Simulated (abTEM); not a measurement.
# Electron beams through CaCl₂ along [110]

CaCl₂, tetragonal, space group P4₂/mnm (No. 136), a = 6.430 Å and c = 4.227 Å. A parallel beam of 200 keV electrons enters along [110]; the intensities behind ever thicker crystals come from a multislice simulation (abTEM), averaged over 3 snapshots of vibrating atoms. Each diffracted beam stands for itself alone; its equivalents by symmetry are as strong.

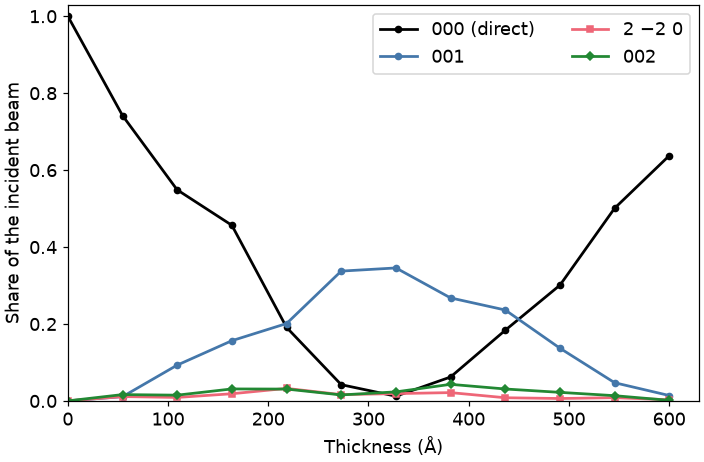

The direct beam falls to 1 % near 327 Å and is back at 64 % near 600 Å. This swing comes from repeated scattering: what leaves the direct beam returns to it further down. The strongest diffracted beam, 001, reaches 34.5 % at 327 Å. The potential includes the change by bonding. With free atoms instead, the largest difference among the thicknesses shown is on 000 at 546 Å: 52.6 instead of 50.1 %. The points lie 54 Å apart, so quicker swings would not show. The run says nothing on whether this crystal structure is the stable one.

Measured cost: 17 s on 1 thread of AMD EPYC 9B45 (Zen 5), shared host (abTEM, diffraction pattern, CaCl2).
